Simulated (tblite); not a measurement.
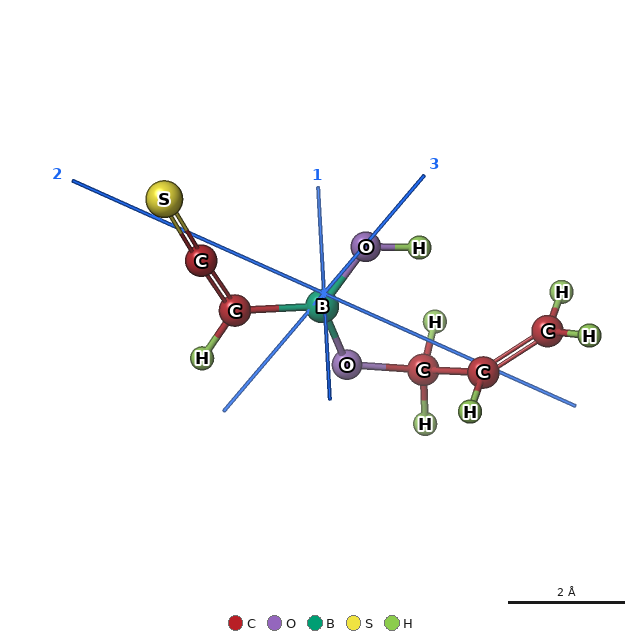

The three principal axes of inertia are drawn and numbered. Atoms fade into the background with distance from the viewer. Computed geometry: GFN2-xTB optimisation. A GFN2-xTB frequency run at this geometry shows a minimum. Masses are those of the most abundant isotopes; constants are for the rigid equilibrium geometry.

Question: Which line is the a axis (least moment of inertia), which b and which c?

Answer: a is line 2, b is line 3, c is line 1; the moments are 124, 963, 1055 u Å².

Question: What kind of rotor is it, and what are its rotational constants in GHz?

Answer: An asymmetric top (C1): A = 4.06, B = 0.525, C = 0.479 GHz. Ray's parameter κ is −0.97, close to the prolate limit.

The GFN2-xTB harmonic vibrations run behind this (16 atoms in its input) took 0.48 s of wall time on one thread of Arm Neoverse V2, with a peak memory of 0.18 GiB. The host was shared with other jobs.
